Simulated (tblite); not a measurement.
**Geometry relaxation of C6H12N2OSi (part 1 of 4)**

System: C6H12N2OSi.
Method: GFN2-xTB geometry optimisation, gas phase (tblite 0.8.0).

It belongs to a series of runs on one base structure; here: H on C replaced by CHO.

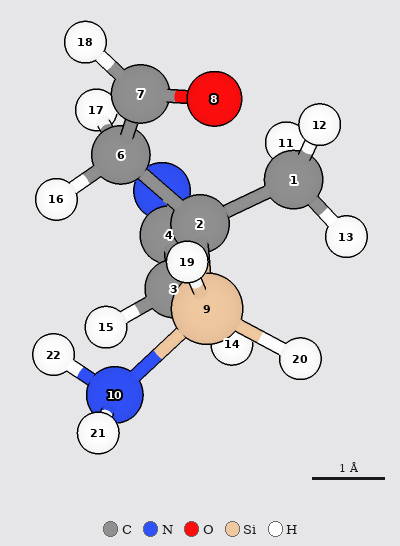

**Figure 1.** The starting structure (ball-and-stick view, seen at an oblique angle; atoms are numbered from 1 in the order of the input).

Input file
```
{"job": {"kind": "relax", "xc": "GFN2-xTB", "basis": "xTB"}, "charge": 0, "multiplicity": 1}
C     -1.644000     0.555100    -0.564100
C     -0.348600    -0.010600    -0.130700
C     -0.223500    -1.386100    -0.769100
C     -1.321900    -2.250100    -0.376800
N     -2.188200    -2.966100    -0.018400
C     -0.130700    -0.056900     1.355700
C     -0.163900     1.276400     2.012800
O     -0.352400     2.323200     1.408000
Si     1.122900     0.941800    -0.831100
N      2.441500    -0.256700    -0.946400
H     -2.446200    -0.185500    -0.282800
H     -1.947100     1.504500    -0.110100
H     -1.652500     0.612200    -1.656100
H     -0.220400    -1.197500    -1.872400
H      0.756300    -1.847400    -0.524600
H      0.915600    -0.446000     1.518000
H     -0.779500    -0.760400     1.903100
H     -0.013300     1.304300     3.096300
H      1.572900     2.013600     0.048800
H      0.804800     1.420300    -2.192100
H      3.366400     0.192700    -1.050200
H      2.441400    -0.761400    -0.018600
```

The first line tells a small driver script what to run in tblite; the rest is the geometry in Å.

Machine: 1 CPU thread, shared host.

Launched with:
```bash
OMP_NUM_THREADS=1 python <driver script> task.json out
```

Output
```
step      E/eV     max force
  0    -830.94515    4.087
  1    -830.78060   13.264
  2    -831.24187    2.169
  3    -831.26492    2.653
  4    -831.33494    0.580
  5    -831.36860    0.598
  6    -831.40659    1.003
  7    -831.44520    0.668
  8    -831.46622    0.307
  9    -831.48585    0.347
 10    -831.50269    0.463
 11    -831.51859    0.385
 12    -831.53353    0.286
 13    -831.54696    0.296
 14    -831.55830    0.342
 15    -831.56776    0.257
 16    -831.57589    0.235
 17    -831.58376    0.201
 18    -831.59200    0.247
 19    -831.60011    0.213
 20    -831.60714    0.189
 21    -831.61326    0.207
 22    -831.61916    0.231
 23    -831.62524    0.196
 24    -831.63124    0.207
 25    -831.63609    0.172
 26    -831.63934    0.121
 27    -831.64192    0.118
 28    -831.64487    0.129
 29    -831.64838    0.140
 30    -831.65202    0.149
 31    -831.65520    0.133
 32    -831.65785    0.117
 33    -831.66016    0.098
 34    -831.66213    0.084
 35    -831.66377    0.089
 36    -831.66526    0.116
 37    -831.66675    0.110
 38    -831.66817    0.101
 39    -831.66933    0.083
 40    -831.67021    0.078
 41    -831.67110    0.094
 42    -831.67205    0.093
 43    -831.67293    0.073
 44    -831.67364    0.061
 45    -831.67432    0.086
 46    -831.67517    0.091
 47    -831.67619    0.085
 48    -831.67708    0.077
 49    -831.67782    0.073
 50    -831.67852    0.070
 51    -831.67926    0.081
 52    -831.67995    0.082
 53    -831.68057    0.070
 54    -831.68114    0.069
 55    -831.68180    0.066
 56    -831.68257    0.057
 57    -831.68323    0.056
 58    -831.68390    0.060
 59    -831.68467    0.079
 60    -831.68544    0.090
 61    -831.68620    0.065
 62    -831.68685    0.069
 63    -831.68754    0.055
 64    -831.68804    0.075
 65    -831.68901    0.090
 66    -831.69018    0.076
 67    -831.69128    0.095
 68    -831.69231    0.090
 69    -831.69337    0.087
 70    -831.69425    0.155
 71    -831.69533    0.088
 72    -831.69639    0.075
 73    -831.69917    0.151
 74    -831.70051    0.138
 75    -831.70291    0.114
 76    -831.70408    0.079
 77    -831.70498    0.157
 78    -831.70655    0.130
 79    -831.70868    0.170
 80    -831.71355    0.156
 81    -831.71488    0.123
 82    -831.71650    0.125
 83    -831.71781    0.120
 84    -831.71888    0.091
 85    -831.72045    0.108
 86    -831.72301    0.142
 87    -831.72787    0.188
 88    -831.73267    0.269
 89    -831.73630    0.179
 90    -831.73885    0.375
 91    -831.74764    0.194
 92    -831.75292    0.279
 93    -831.76057    0.287
 94    -831.76936    0.418
 95    -831.77830    0.273
 96    -831.78490    0.441
 97    -831.79151    0.270
 98    -831.79559    0.188
 99    -831.79960    0.125
100    -831.80403    0.115
101    -831.80758    0.114
102    -831.81026    0.151
103    -831.81306    0.126
104    -831.81512    0.512
105    -831.81773    0.280
106    -831.81975    0.173
107    -831.82162    0.109
108    -831.82308    0.118
109    -831.82456    0.084
110    -831.82546    0.103
111    -831.82624    0.119
112    -831.82729    0.112
113    -831.82844    0.101
114    -831.82919    0.049
115    -831.82968    0.048
116    -831.83020    0.073
117    -831.83086    0.086
118    -831.83150    0.064
119    -831.83202    0.079
120    -831.83245    0.073
121    -831.83294    0.068
122    -831.83343    0.051
123    -831.83378    0.028
124    -831.83398    0.030
125    -831.83411    0.032
126    -831.83424    0.023
127    -831.83435    0.018
128    -831.83446    0.026
129    -831.83456    0.034
130    -831.83466    0.026
131    -831.83474    0.017
132    -831.83481    0.020
133    -831.83487    0.026
134    -831.83494    0.028
135    -831.83502    0.022
136    -831.83511    0.018
137    -831.83518    0.023
138    -831.83523    0.022
139    -831.83527    0.012
140    -831.83529    0.009
```

Trajectory as extended XYZ (Å, eV, eV/Å), 37 of the 141 frames kept, from step=0 to step=140
```
22
Properties=species:S:1:pos:R:3:forces:R:3 step=0 energy=-830.94515
C    -1.6440    0.5551   -0.5641   -2.2230  -0.4770   0.0350
C    -0.3486   -0.0106   -0.1307    1.1740   0.1750  -0.0590
C    -0.2235   -1.3861   -0.7691   -0.0420  -0.6180  -0.4840
C    -1.3219   -2.2501   -0.3768   -2.2650  -2.3740   0.9390
N    -2.1882   -2.9661   -0.0184    2.9730   2.5260  -1.2170
C    -0.1307   -0.0569    1.3557    0.8290  -0.8150   0.9110
C    -0.1639    1.2764    2.0128   -0.6410   1.6260  -1.0650
O    -0.3524    2.3232    1.4080    0.2380  -1.2610   0.9830
Si    1.1229    0.9418   -0.8311    1.2380   0.4770  -0.8460
N     2.4415   -0.2567   -0.9464   -0.0880   0.5130   1.5010
H    -2.4462   -0.1855   -0.2828    0.3660   0.6720  -0.2450
H    -1.9471    1.5045   -0.1101    0.4440  -0.1710  -0.2740
H    -1.6525    0.6122   -1.6561   -0.1790   0.3150   0.1960
H    -0.2204   -1.1975   -1.8724   -0.1990  -0.5690   0.6540
H     0.7563   -1.8474   -0.5246   -0.7140  -0.0690  -0.0810
H     0.9156   -0.4460    1.5180   -0.7260   0.1720   0.1900
H    -0.7795   -0.7604    1.9031   -0.0730   0.2000  -0.1520
H    -0.0133    1.3043    3.0963    0.0460  -0.1930   0.2470
H     1.5729    2.0136    0.0488    0.0190   0.1270  -0.1220
H     0.8048    1.4203   -2.1921    0.1230  -0.1830   0.2560
H     3.3664    0.1927   -1.0502   -0.7910  -0.5620   0.0140
H     2.4414   -0.7614   -0.0186    0.4890   0.4870  -1.3800
22
Properties=species:S:1:pos:R:3:forces:R:3 step=4 energy=-831.33494
C    -1.6802    0.5428   -0.5629   -0.0430  -0.1040   0.0770
C    -0.3257   -0.0058   -0.1369    0.1760   0.0470  -0.0930
C    -0.2279   -1.4016   -0.7761    0.0120   0.0350   0.0350
C    -1.3123   -2.2639   -0.3804    0.1220  -0.1190  -0.0240
N    -2.1647   -2.9438   -0.0275    0.1580   0.1330  -0.0600
C    -0.1134   -0.0697    1.3726   -0.0160   0.0170  -0.0480
C    -0.1766    1.2851    2.0087   -0.1580   0.4510  -0.2150
O    -0.3540    2.3218    1.4183   -0.0020  -0.4250   0.3950
Si    1.1622    0.9614   -0.8553   -0.0080   0.3230  -0.0080
N     2.4324   -0.2269   -0.9117   -0.0390   0.1540   0.2490
H    -2.4521   -0.1745   -0.2859   -0.1750   0.0820   0.0070
H    -1.9320    1.5018   -0.1196    0.1910   0.0010  -0.0810
H    -1.6651    0.6260   -1.6486   -0.2340   0.1820   0.0420
H    -0.2310   -1.2242   -1.8559   -0.1730  -0.3930  -0.0110
H     0.7312   -1.8575   -0.5268   -0.1470  -0.2740   0.0210
H     0.9024   -0.4456    1.5336   -0.0140  -0.0700   0.3100
H    -0.7865   -0.7550    1.8993   -0.1180   0.0790  -0.0770
H    -0.0135    1.2958    3.1020   -0.0450  -0.1260   0.0640
H     1.5751    2.0239    0.0434    0.0590   0.2910  -0.0690
H     0.8109    1.4145   -2.1897    0.1060  -0.0300  -0.1720
H     3.3470    0.1730   -1.0530    0.0770  -0.1390  -0.1630
H     2.4634   -0.7582   -0.0487    0.2720  -0.1170  -0.1780
22
Properties=species:S:1:pos:R:3:forces:R:3 step=8 energy=-831.46622
C    -1.6825    0.5317   -0.5564    0.0100   0.1550  -0.0530
C    -0.3037    0.0006   -0.1539   -0.0950  -0.0970   0.0050
C    -0.2161   -1.4044   -0.7761    0.0530  -0.1950  -0.0720
C    -1.2818   -2.2745   -0.3820   -0.1850   0.1460   0.1960
N    -2.1483   -2.9333   -0.0336   -0.1400  -0.2240   0.0620
C    -0.1110   -0.0655    1.3671   -0.0380   0.0020   0.0030
C    -0.1931    1.2839    2.0179    0.0550  -0.1420   0.0970
O    -0.3738    2.3251    1.4547   -0.0990   0.1170   0.0470
Si    1.1711    1.0210   -0.8584   -0.0060  -0.1770   0.0880
N     2.4303   -0.1749   -0.8704    0.1610  -0.0100  -0.0240
H    -2.4880   -0.1570   -0.2795    0.1940   0.1220   0.0800
H    -1.8893    1.5048   -0.1299    0.0340   0.0730   0.1920
H    -1.7179    0.6623   -1.6367   -0.0060  -0.0880  -0.0560
H    -0.2667   -1.3106   -1.8619    0.0850   0.0100  -0.1000
H     0.7068   -1.9176   -0.5218    0.2460   0.0060   0.0110
H     0.8902   -0.4579    1.6023   -0.1470   0.0180  -0.0070
H    -0.8162   -0.7344    1.8764   -0.1040   0.0590  -0.1380
H    -0.0263    1.2648    3.1147   -0.0770  -0.0890   0.0100
H     1.5873    2.0993    0.0259   -0.0560   0.2450  -0.1260
H     0.8383    1.4075   -2.2278    0.1290  -0.0120   0.0100
H     3.3584    0.1405   -1.0949    0.0630   0.0710  -0.2080
H     2.5219   -0.7920   -0.0766   -0.0760   0.0110  -0.0190
22
Properties=species:S:1:pos:R:3:forces:R:3 step=12 energy=-831.53353
C    -1.6714    0.5538   -0.5587    0.1210  -0.0490   0.0480
C    -0.2968   -0.0128   -0.1698    0.1380   0.0940  -0.0280
C    -0.2087   -1.4388   -0.7796   -0.0970   0.1560   0.1310
C    -1.3038   -2.2675   -0.3454    0.1030  -0.1910  -0.0900
N    -2.1567   -2.9603   -0.0242    0.0290   0.1060   0.0730
C    -0.1257   -0.0627    1.3576   -0.0840  -0.0230  -0.0440
C    -0.2036    1.2752    2.0310   -0.1480   0.0390  -0.0410
O    -0.4019    2.3318    1.4986    0.0120  -0.0510   0.0890
Si    1.1832    1.0267   -0.8468    0.0980   0.0640  -0.0850
N     2.4599   -0.1450   -0.8561   -0.0140  -0.0090  -0.0740
H    -2.4714   -0.1226   -0.2538    0.0250   0.0030   0.0970
H    -1.8531    1.5213   -0.0980    0.1040  -0.0280  -0.0640
H    -1.7468    0.6674   -1.6405    0.0870   0.0410   0.0650
H    -0.2658   -1.3610   -1.8746    0.0520  -0.0150   0.1970
H     0.7311   -1.9445   -0.5207   -0.2110   0.1190  -0.0330
H     0.8549   -0.4669    1.6371   -0.0360  -0.0870  -0.0950
H    -0.8638   -0.7134    1.8364   -0.1340  -0.0300  -0.0120
H    -0.0496    1.2247    3.1280   -0.0190  -0.0720   0.0100
H     1.5735    2.1851   -0.0235   -0.1670  -0.1220  -0.1980
H     0.8862    1.3975   -2.2372    0.0850  -0.0490   0.1090
H     3.3760    0.1365   -1.1627   -0.0250   0.0050  -0.0130
H     2.5440   -0.8052   -0.0980    0.0790   0.0980  -0.0440
22
Properties=species:S:1:pos:R:3:forces:R:3 step=16 energy=-831.57589
C    -1.6445    0.5651   -0.5523   -0.0680   0.0410   0.0080
C    -0.2767   -0.0067   -0.1786   -0.1100  -0.0340   0.0860
C    -0.2184   -1.4386   -0.7613    0.0590  -0.0440  -0.0490
C    -1.2995   -2.2888   -0.3325   -0.0130   0.0940   0.0430
N    -2.1609   -2.9651    0.0007    0.0700   0.0370   0.0320
C    -0.1517   -0.0649    1.3479    0.0020  -0.0020   0.0720
C    -0.2347    1.2627    2.0425    0.0480  -0.0410   0.0670
O    -0.4235    2.3359    1.5437   -0.0130  -0.0310  -0.0030
Si    1.2050    1.0297   -0.8531   -0.1020  -0.1040  -0.0670
N     2.4829   -0.1278   -0.8662   -0.0090  -0.0760  -0.0760
H    -2.4456   -0.0958   -0.2143    0.0440  -0.0150   0.0160
H    -1.8032    1.5319   -0.0883    0.0590   0.1010  -0.0730
H    -1.7457    0.6782   -1.6299    0.0720   0.0180   0.0030
H    -0.2569   -1.3935   -1.8516   -0.0760   0.1140  -0.0850
H     0.7169   -1.9413   -0.5177    0.0920  -0.0250   0.1660
H     0.8150   -0.4923    1.6412   -0.0640  -0.0750   0.0030
H    -0.9243   -0.7025    1.7985   -0.0020  -0.0020  -0.0620
H    -0.0742    1.1786    3.1375   -0.0590  -0.0450   0.0240
H     1.5282    2.2309   -0.0944   -0.0540   0.0370   0.0860
H     0.9371    1.3821   -2.2370   -0.0320  -0.0060  -0.2330
H     3.3862    0.1364   -1.2169    0.0380   0.0180   0.0040
H     2.5781   -0.7945   -0.1187    0.1170   0.0400   0.0410
22
Properties=species:S:1:pos:R:3:forces:R:3 step=19 energy=-831.60011
C    -1.6348    0.5764   -0.5457    0.0150   0.0560  -0.0210
C    -0.2788   -0.0042   -0.1700    0.1120  -0.0400  -0.1420
C    -0.2159   -1.4354   -0.7539    0.0270  -0.0830  -0.0230
C    -1.2925   -2.2888   -0.3237   -0.1180   0.0800   0.1000
N    -2.1532   -2.9588    0.0250    0.1010   0.0440  -0.0010
C    -0.1686   -0.0685    1.3520    0.0170  -0.0620  -0.0460
C    -0.2481    1.2491    2.0580    0.0060   0.1320  -0.0590
O    -0.4352    2.3299    1.5693    0.0360  -0.1890   0.0920
Si    1.1997    1.0164   -0.8715    0.1190   0.0650  -0.1350
N     2.4935   -0.1364   -0.8920   -0.0420   0.0240   0.0210
H    -2.4242   -0.0846   -0.1875   -0.1070   0.0800  -0.0470
H    -1.7643    1.5541   -0.1004   -0.0570   0.1090   0.0160
H    -1.7264    0.6870   -1.6216   -0.0360  -0.0540  -0.0880
H    -0.2621   -1.3866   -1.8453    0.0210   0.0610  -0.0120
H     0.7165   -1.9362   -0.4880    0.0700   0.0150   0.0260
H     0.7830   -0.5238    1.6384    0.0270  -0.0720   0.1220
H    -0.9610   -0.7001    1.7695   -0.0320  -0.0340   0.0570
H    -0.0982    1.1454    3.1482   -0.0340   0.0040   0.1410
H     1.4860    2.2480   -0.1242   -0.0550  -0.1610  -0.0020
H     0.9594    1.3700   -2.2736   -0.0330  -0.1060   0.0100
H     3.3960    0.1418   -1.2423   -0.0820   0.0360  -0.0040
H     2.6189   -0.7754   -0.1214    0.0460   0.0940  -0.0080
22
Properties=species:S:1:pos:R:3:forces:R:3 step=23 energy=-831.62524
C    -1.6197    0.5986   -0.5475    0.0200  -0.0030  -0.0530
C    -0.2634   -0.0025   -0.1797   -0.0790   0.0540   0.1370
C    -0.2073   -1.4378   -0.7497   -0.0290   0.1140   0.0330
C    -1.2938   -2.2674   -0.3003    0.0920  -0.0120  -0.0380
N    -2.1386   -2.9509    0.0572   -0.0570   0.0170   0.0590
C    -0.1787   -0.0839    1.3502    0.0390   0.0210   0.0670
C    -0.2575    1.2266    2.0799    0.0110  -0.1720   0.0940
O    -0.4427    2.3103    1.6058    0.0340   0.0700  -0.0100
Si    1.2091    1.0099   -0.9103   -0.1170  -0.0920   0.0820
N     2.5017   -0.1381   -0.9145    0.0690   0.0160  -0.0060
H    -2.4215   -0.0455   -0.1736    0.0110   0.1440  -0.0720
H    -1.7338    1.5902   -0.1147    0.0020  -0.0880  -0.0770
H    -1.7185    0.6856   -1.6275   -0.0410  -0.0100  -0.0030
H    -0.2600   -1.3760   -1.8402    0.0800  -0.1000   0.0180
H     0.7260   -1.9300   -0.4583   -0.0570   0.0130  -0.1240
H     0.7512   -0.5711    1.6643   -0.0260  -0.0080   0.0270
H    -1.0012   -0.6997    1.7470    0.0800   0.0360  -0.0390
H    -0.1319    1.1105    3.1798   -0.0190  -0.0340  -0.0710
H     1.4334    2.2372   -0.1539    0.0350   0.0150   0.0380
H     0.9751    1.3333   -2.3164   -0.0360  -0.0790  -0.0430
H     3.3921    0.1567   -1.2766    0.0300   0.0560  -0.0960
H     2.6694   -0.7369   -0.1218   -0.0410   0.0440   0.0760
```

Time and hardware: the GFN2-xTB geometry optimisation behind this (22 atoms in its input) took 2.3 s of wall time on one thread of Arm Neoverse N1, with a peak memory of 0.18 GiB. The machine was shared, so the time is rough.
